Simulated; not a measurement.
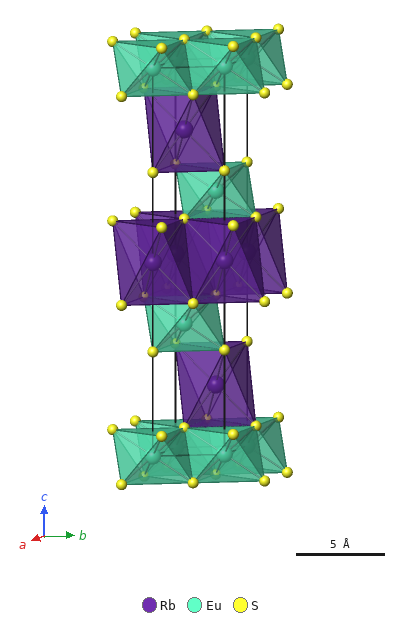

Figure 1. The input geometry (polyhedral view of the cell 3 times as large as that of the calculation, set on its symmetry axes, seen slightly off an axis; polyhedra are completed across the faces of the cell). An atom can appear more than once, as a periodic image.

## RbEuS2: single-point calculation

- system: RbEuS2 (R-3m, 4 atoms in the cell)
- method: DFT PBEsol+U, spin-orbit coupling, plane waves, PAW, Ueff = 4 eV on Eu f

The run did not end well. It belongs to a series of runs on one base structure; here: spin-orbit coupling, moments along [0, 1, 0].

### Input file
```yaml
crystal:
  lattice:
    - [2.0886460887, 1.2058803815, 7.4437808659]
    - [-2.0886460887, 1.2058803815, 7.4437808659]
    - [0.0, -2.4117607631, 7.4437808659]
  atoms:
    - { symbol: Rb, position: [0.5, 0.5, 0.5] }
    - { symbol: Eu, position: [0.0, 0.0, 0.0], spin: 6.94, spin_axis: [0.0, 1.0, 0.0] }
    - { symbol: S, position: [0.2689644285, 0.2689644285, 0.2689644285] }
    - { symbol: S, position: [0.7310355715, 0.7310355715, 0.7310355715] }
basis:
  ecutwfc: 420
  ecutrho_ratio: 4
kpoints:
  mp_grid: { grid: [8, 8, 8] }
hamiltonian:
  xc: pbesol
  hubbard: { sites: [{ species: Eu, l: f, u_eff: 4.0 }] }
scf:
  occupations: { method: gaussian, width: 0.05 }
  lower_state_search: "off"
  convergence: { dr2_threshold: 1.0e-09 }
output:
  forces: true
  stress: true
  eigenvalues: true
  populations: true
  hubbard: { sites: [{ species: Eu, l: f }] }
magnetization:
  noncollinear: true
  spin_orbit: true
checkpoint:
  read: start.run
  write: ck
  compress: false
  write_wavefunctions: false
  write_every: 100000
```

Launch command:
```bash
dft run input.yaml --threads 4 --pin off --max-ram 9216MiB --backend cpu --events-out ev --progress --plain --runs-dir out
```

### Log
```
Warning: output.stress: scf.convergence.dr2_threshold = 1e-9 eV is looser than the 4e-10 eV advised for a printed stress (1e-10 eV for each atom of the cell: 4). What an SCF threshold leaves in a stress goes as its square root, and in the free energy as the threshold itself, and one threshold admits the most on a small cell: of the crystals measured, under no hybrid functional and no lock of the moments, on runs that ended without the residual-converged pass, on stresses that held no estimate of that error, the worst erred by over 100 MPa in a component at 1e-7 eV an atom and by under 5 at 1e-10. Set scf.convergence.dr2_threshold to 4e-10 eV or tighter. The threshold is an SCF's pass mark: one that does not reach it within its budget of iterations ends unconverged, or closes short of it on a stop that the run arms, and scf.convergence.dr2_threshold's page says what that costs each kind of run
Warning: checkpoint.read: spin treatment differs: saved collinear, current noncollinear; the saved charge density seeds this run and the saved magnetisation is carried along the axis that this deck's starting moments share; the saved density holds an absolute magnetisation of 6.9e0 μB; saved orbitals are not carried; the saved PAW projector densities are carried along that axis; the saved DFT+U occupations are carried along that axis
basis.fft_grid_basis auto: the FFT boxes are laid along the combinations [[1, 0, -1], [0, 1, -1], [0, 0, 1]] of the cell's own vectors, 4.177, 4.177 and 7.825 Å long. The dense box has 30×30×54 points. Along the cell's own vectors, as sized, it would have 54×54×54, 3.24 times as many. basis.fft_grid_basis: typed keeps the cell's own vectors: state it where this run's energies or levels are differenced outside the engine with another run's, or held beside a run that keeps those vectors.
Rb: projections on atomic orbitals take those of the free atom [Ar 3d10] 4s2 4p6 5s1, of charge +0.00 (hamiltonian.pseudopotentials.projection_atoms); the dataset's partial waves leave at most 8.4e-9 of an orbital's norm unspanned inside its sphere
Eu: projections on atomic orbitals take those of the free atom [Kr 4d10] 4f7 5s2 5p6 5d0 6s2, of charge +0.00 (hamiltonian.pseudopotentials.projection_atoms); the dataset's partial waves leave at most 9.9e-4 of an orbital's norm unspanned inside its sphere
S: projections on atomic orbitals take those of the free atom [Ne] 3s2 3p4, of charge +0.00 (hamiltonian.pseudopotentials.projection_atoms); the dataset's partial waves leave at most 1.5e-11 of an orbital's norm unspanned inside its sphere
band count auto-derived: 52, from the close of a first SCF at 46 (N_el = 38.0; filled up to band 38; 46 by the electrons, moments and atoms)
Engine: dft, x86_64-unknown-linux-gnu
Pseudopotentials: kind: paw_fr
Pseudopotential: Rb, paw_fr, valence charge 9, recommended cutoff 420 eV (normal), Rb.paw#standard-fr
Pseudopotential: Eu, paw_fr, valence charge 17, recommended cutoff 420 eV (normal), Eu.paw#standard-fr
Pseudopotential: S, paw_fr, valence charge 6, recommended cutoff 420 eV (normal), S.paw#standard-fr
Functional definition: PBEsol
  exchange = pbesol_x
  correlation = pbesol_c
Crystal: 4 atoms, lattice volume = 112.490 Å³
Basis set: ecut = 420 eV, 2167 PW (Γ), FFT grids on a1−a3, a2−a3, a3, exchange–correlation on 60×60×108 points (8 copies of the dense FFT grid, shifted against one another)
Bands: 46, of which v1, the nominal top of the filled ones, is band 38 counted from 1 (37 counted from 0)
Symmetry: 2 space group operations + 2 with time reversal
Magnetic group: BNS 12.62 (UNI 69), of the structure as read, at distance tolerance 4.8e-5 Å
k-points: 150 of 512 (time reversal used)
Projection manifold: j_resolved (fully-relativistic pseudo-atomic orbitals)
Non-local potential: Rb, projectors of the file, l = 0: 3, l = 1: 4, l = 2: 4
Non-local potential: Eu, projectors of the file, l = 0: 3, l = 1: 4, l = 2: 4, l = 3: 6
Non-local potential: S, projectors of the file, l = 0: 2, l = 1: 4, l = 2: 4
PAW form: soft (Blöchl's): semilocal exchange-correlation on the pseudo side does not see the compensation charge
PAW frozen core: Rb, regenerated for the run's functional, and the local potential with it (the file was generated under x = pbe(κ = 0.804, μ = 0.2195149727645171), c = pbe(β = 0.06672455060314922))
PAW frozen core: Eu, regenerated for the run's functional, and the local potential with it (the file was generated under x = pbe(κ = 0.804, μ = 0.2195149727645171), c = pbe(β = 0.06672455060314922))
PAW frozen core: S, regenerated for the run's functional, and the local potential with it (the file was generated under x = pbe(κ = 0.804, μ = 0.2195149727645171), c = pbe(β = 0.06672455060314922))
PAW one-centre angular grid: Rb, 110 points (default); XC on 64 Gauss nodes
PAW one-centre angular grid: Eu, 590 points (default); XC on 64 Gauss nodes
PAW one-centre angular grid: S, 110 points (default); XC on 64 Gauss nodes
Initial density: read from a saved state, or passed on in memory by an earlier SCF of this step, an earlier step, the calling program or the single point that the run made first
Starting moments: Σ|m| = 6.94 μB on 1 of 4 sites; this step starts from the density that it was given
Initial wavefunctions: pseudopotential atomic-orbital guess
Functional: x = pbesol(κ = 0.804, μ = 0.12345679012345678), c = pbesol(β = 0.046)
iter 1 solved again at ethr=3.83e-5 eV; its pass at ethr=3.10e-3 eV (dr2=1.45e-2 eV) is discarded
SCF iter   1: F=—  HF=-13666.571359 eV  |F-HF|=—  |Δ(HF+E_count)|=         —  Δρ=5.24e-3  dr2=1.65e-2  dr2_m=4.62e-3  ethr=3.83e-5  |M|=5.99e0 ∫|m|=6.82e0 μB  |m|>n=0.0e0 m-floor=0.0e0 τ_xc=6.9e-16 mc-row=0.0e0  β_m=0.30  ⟨swp⟩=4.4  Hψ=56123  notcnv=0  defer=2
preconditioner: auto → Kerker (q_TF=auto, 2.277 Å⁻¹)  [metal: Δε(μ)=0.007 eV  Ē_g=10.166 eV  σ=0.050 eV  W_gap=0.08  n_scr=28 (ndim 8)  ℏωp=19.8 eV  f_vac=0.037  D(μ)=2.64/eV (n_scr^D=16)]
spin=Noncollinear: Kerker preconditioning applied to the charge; magnetization (m_x, m_y, m_z) channels mix plain (no charge-response kernel on spin).
SCF iter   2: F=—  HF=-13666.589002 eV  |F-HF|=—  |Δ(HF+E_count)|=   1.76e-2  Δρ=3.50e-3  dr2=7.37e-3  dr2_m=2.26e-3  ethr=3.83e-5  |M|=5.98e0 ∫|m|=6.81e0 μB  |m|>n=0.0e0 m-floor=0.0e0 τ_xc=2.2e-4 mc-row=0.0e0  β_m=0.65  ⟨swp⟩=3.0  Hψ=11240  notcnv=0  defer=2
SCF iter   3: F=—  HF=-13666.638422 eV  |F-HF|=—  |Δ(HF+E_count)|=   4.94e-2  Δρ=8.38e-3  dr2=8.00e-2  dr2_m=1.82e-2  ethr=1.94e-5  |M|=5.97e0 ∫|m|=6.66e0 μB  |m|>n=0.0e0 m-floor=0.0e0 τ_xc=1.1e-3 mc-row=0.0e0  β_m=0.21  ⟨swp⟩=3.0  Hψ=16916  notcnv=0  defer=1  recentre
SCF iter   4: F=—  HF=-13666.621209 eV  |F-HF|=—  |Δ(HF+E_count)|=   1.72e-2  Δρ=8.44e-4  dr2=4.75e-4  dr2_m=7.04e-5  ethr=1.94e-5  |M|=5.97e0 ∫|m|=6.81e0 μB  |m|>n=0.0e0 m-floor=0.0e0 τ_xc=7.8e-4 mc-row=0.0e0  β_m=0.44  ⟨swp⟩=4.5  Hψ=16675  notcnv=0  defer=10
SCF iter   5: F=—  HF=-13666.648537 eV  |F-HF|=—  |Δ(HF+E_count)|=   2.73e-2  Δρ=6.26e-4  dr2=1.87e-4  dr2_m=1.09e-4  ethr=1.25e-6  |M|=5.95e0 ∫|m|=6.72e0 μB  |m|>n=0.0e0 m-floor=0.0e0 τ_xc=2.0e-3 mc-row=0.0e0  β_m=0.72  ⟨swp⟩=4.7  Hψ=22960  notcnv=0  defer=328
SCF iter   6: F=—  HF=-13666.651125 eV  |F-HF|=—  |Δ(HF+E_count)|=   2.59e-3  Δρ=1.37e-3  dr2=2.20e-3  dr2_m=4.43e-4  ethr=4.92e-7  |M|=5.96e0 ∫|m|=6.75e0 μB  |m|>n=0.0e0 m-floor=0.0e0 τ_xc=2.0e-3 mc-row=0.0e0  β_m=0.86  ⟨swp⟩=2.2  Hψ=12858  notcnv=0  defer=334
SCF iter   7: F=—  HF=-13666.654869 eV  |F-HF|=—  |Δ(HF+E_count)|=   3.74e-3  Δρ=2.75e-4  dr2=2.70e-5  dr2_m=2.05e-5  ethr=4.92e-7  |M|=5.95e0 ∫|m|=6.74e0 μB  |m|>n=0.0e0 m-floor=0.0e0 τ_xc=2.1e-3 mc-row=0.0e0  β_m=0.93  ⟨swp⟩=3.1  Hψ=15236  notcnv=0  defer=334
SCF iter   8: F=—  HF=-13666.657279 eV  |F-HF|=—  |Δ(HF+E_count)|=   2.41e-3  Δρ=1.89e-3  dr2=4.50e-3  dr2_m=7.40e-4  ethr=7.11e-8  |M|=5.95e0 ∫|m|=6.69e0 μB  |m|>n=0.0e0 m-floor=0.0e0 τ_xc=2.2e-3 mc-row=0.0e0  β_m=0.44  ⟨swp⟩=3.3  Hψ=18390  notcnv=0  defer=334  recentre
SCF iter   9: F=—  HF=-13666.657174 eV  |F-HF|=—  |Δ(HF+E_count)|=   1.05e-4  Δρ=1.86e-3  dr2=3.37e-3  dr2_m=8.93e-4  ethr=7.11e-8  |M|=5.96e0 ∫|m|=6.75e0 μB  |m|>n=0.0e0 m-floor=0.0e0 τ_xc=2.0e-3 mc-row=0.0e0  β_m=0.98  ⟨swp⟩=3.9  Hψ=17018  notcnv=0  defer=334
SCF iter  10: F=—  HF=-13666.657497 eV  |F-HF|=—  |Δ(HF+E_count)|=   3.24e-4  Δρ=3.71e-4  dr2=1.55e-4  dr2_m=3.09e-5  ethr=7.11e-8  |M|=5.96e0 ∫|m|=6.73e0 μB  |m|>n=0.0e0 m-floor=0.0e0 τ_xc=2.0e-3 mc-row=0.0e0  β_m=0.99  ⟨swp⟩=3.2  Hψ=15393  notcnv=0  defer=334
SCF iter  11: F=—  HF=-13666.657676 eV  |F-HF|=—  |Δ(HF+E_count)|=   1.79e-4  Δρ=5.39e-4  dr2=3.40e-4  dr2_m=7.53e-5  ethr=7.11e-8  |M|=5.96e0 ∫|m|=6.72e0 μB  |m|>n=0.0e0 m-floor=0.0e0 τ_xc=1.9e-3 mc-row=0.0e0  β_m=1.00  ⟨swp⟩=3.0  Hψ=14581  notcnv=0  defer=334
SCF iter  12: F=—  HF=-13666.657746 eV  |F-HF|=—  |Δ(HF+E_count)|=   7.04e-5  Δρ=3.03e-4  dr2=1.11e-4  dr2_m=2.42e-5  ethr=7.11e-8  |M|=5.96e0 ∫|m|=6.72e0 μB  |m|>n=0.0e0 m-floor=0.0e0 τ_xc=1.9e-3 mc-row=0.0e0  β_m=1.00  ⟨swp⟩=2.1  Hψ=12362  notcnv=0  defer=334
SCF iter  13: F=—  HF=-13666.657787 eV  |F-HF|=—  |Δ(HF+E_count)|=   4.07e-5  Δρ=9.11e-5  dr2=7.12e-6  dr2_m=2.81e-6  ethr=7.11e-8  |M|=5.96e0 ∫|m|=6.73e0 μB  |m|>n=0.0e0 m-floor=0.0e0 τ_xc=1.9e-3 mc-row=0.0e0  β_m=1.00  ⟨swp⟩=2.4  Hψ=12365  notcnv=0  defer=334
SCF iter  14: F=—  HF=-13666.657793 eV  |F-HF|=—  |Δ(HF+E_count)|=         —  Δρ=8.47e-5  dr2=4.34e-6  dr2_m=2.65e-6  ethr=1.87e-8  |M|=5.96e0 ∫|m|=6.73e0 μB  |m|>n=0.0e0 m-floor=0.0e0 τ_xc=1.9e-3 mc-row=0.0e0  β_m=1.00  ⟨swp⟩=6.2  Hψ=26823  notcnv=0  defer=334
SCF iter  15: F=—  HF=-13666.657906 eV  |F-HF|=—  |Δ(HF+E_count)|=   1.13e-4  Δρ=1.48e-4  dr2=2.17e-5  dr2_m=5.76e-6  ethr=1.14e-8  |M|=5.96e0 ∫|m|=6.73e0 μB  |m|>n=0.0e0 m-floor=0.0e0 τ_xc=1.9e-3 mc-row=0.0e0  β_m=1.00  ⟨swp⟩=5.0  Hψ=23398  notcnv=0  defer=334
SCF iter  16: F=—  HF=-13666.658011 eV  |F-HF|=—  |Δ(HF+E_count)|=   1.05e-4  Δρ=1.23e-4  dr2=1.93e-5  dr2_m=3.64e-6  ethr=1.14e-8  |M|=5.96e0 ∫|m|=6.72e0 μB  |m|>n=0.0e0 m-floor=0.0e0 τ_xc=1.9e-3 mc-row=0.0e0  β_m=0.91  ⟨swp⟩=5.2  Hψ=23892  notcnv=0  defer=334
SCF iter  17: F=—  HF=-13666.658083 eV  |F-HF|=—  |Δ(HF+E_count)|=   7.13e-5  Δρ=8.71e-5  dr2=8.03e-6  dr2_m=2.32e-6  ethr=1.14e-8  |M|=5.96e0 ∫|m|=6.73e0 μB  |m|>n=0.0e0 m-floor=0.0e0 τ_xc=1.9e-3 mc-row=0.0e0  β_m=1.00  ⟨swp⟩=5.3  Hψ=24261  notcnv=0  defer=334
SCF iter  18: F=—  HF=-13666.658143 eV  |F-HF|=—  |Δ(HF+E_count)|=   6.00e-5  Δρ=3.23e-4  dr2=1.39e-4  dr2_m=2.79e-5  ethr=1.14e-8  |M|=5.96e0 ∫|m|=6.73e0 μB  |m|>n=0.0e0 m-floor=0.0e0 τ_xc=1.9e-3 mc-row=0.0e0  β_m=1.00  ⟨swp⟩=5.1  Hψ=23304  notcnv=0  defer=334  recentre
SCF iter  19: F=—  HF=-13666.658205 eV  |F-HF|=—  |Δ(HF+E_count)|=   6.26e-5  Δρ=1.09e-4  dr2=1.45e-5  dr2_m=3.66e-6  ethr=1.14e-8  |M|=5.96e0 ∫|m|=6.73e0 μB  |m|>n=0.0e0 m-floor=0.0e0 τ_xc=1.9e-3 mc-row=0.0e0  β_m=1.00  ⟨swp⟩=5.3  Hψ=23866  notcnv=0  defer=334
SCF iter  20: F=—  HF=-13666.658322 eV  |F-HF|=—  |Δ(HF+E_count)|=   1.17e-4  Δρ=3.15e-4  dr2=1.16e-4  dr2_m=2.57e-5  ethr=1.14e-8  |M|=5.96e0 ∫|m|=6.72e0 μB  |m|>n=0.0e0 m-floor=0.0e0 τ_xc=1.9e-3 mc-row=0.0e0  β_m=1.00  ⟨swp⟩=6.3  Hψ=27491  notcnv=0  defer=343  recentre
SCF iter  21: F=—  HF=-13666.658417 eV  |F-HF|=—  |Δ(HF+E_count)|=   9.54e-5  Δρ=2.70e-4  dr2=9.20e-5  dr2_m=1.88e-5  ethr=1.14e-8  |M|=5.96e0 ∫|m|=6.72e0 μB  |m|>n=0.0e0 m-floor=0.0e0 τ_xc=1.9e-3 mc-row=0.0e0  β_m=0.15  ⟨swp⟩=6.2  Hψ=26433  notcnv=0  defer=363
SCF iter  22: F=—  HF=-13666.658552 eV  |F-HF|=—  |Δ(HF+E_count)|=   1.35e-4  Δρ=1.31e-4  dr2=1.33e-5  dr2_m=3.30e-6  ethr=1.14e-8  |M|=5.96e0 ∫|m|=6.73e0 μB  |m|>n=0.0e0 m-floor=0.0e0 τ_xc=1.8e-3 mc-row=0.0e0  β_m=1.00  ⟨swp⟩=6.8  Hψ=30170  notcnv=0  defer=365
SCF iter  23: F=—  HF=-13666.658883 eV  |F-HF|=—  |Δ(HF+E_count)|=   3.31e-4  Δρ=1.30e-3  dr2=2.19e-3  dr2_m=4.49e-4  ethr=1.14e-8  |M|=5.96e0 ∫|m|=6.70e0 μB  |m|>n=0.0e0 m-floor=0.0e0 τ_xc=1.8e-3 mc-row=0.0e0  β_m=1.00  ⟨swp⟩=7.3  Hψ=34783  notcnv=0  defer=368  recentre
```

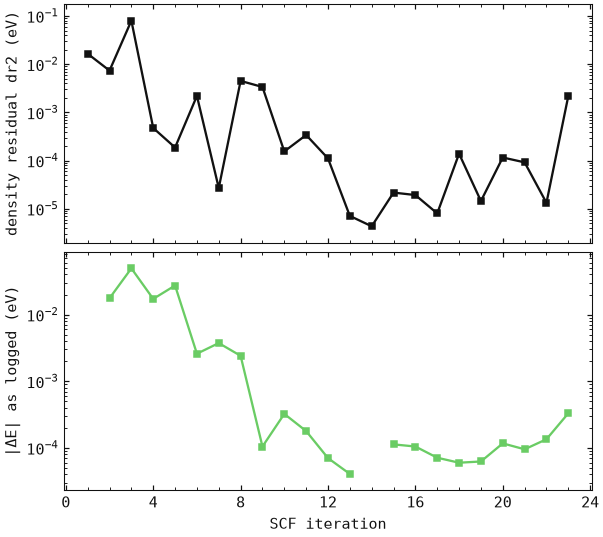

Figure 2. Convergence of the self-consistent field: density residual dr2 and size of the energy change against the SCF iteration. The run ended after 23 iterations.

### Outcome

```json
{"quantity": "outcome", "value": "stopped at the time limit"}
{"quantity": "space group (tolerance 0.01 Å)", "value": "R-3m (166)"}
{"quantity": "hardware", "value": "4 threads of Intel Xeon @ 2.50GHz (Skylake/Cascade Lake), 189 GiB of memory available, shared host"}
{"quantity": "wall time", "value": "4 min (CPU time 15 min)"}
{"quantity": "peak memory", "value": "2.5 GiB"}
```

The run was cut off by its time limit, so the output is incomplete. The program warns: the SCF threshold is looser than advised for the printed stress.
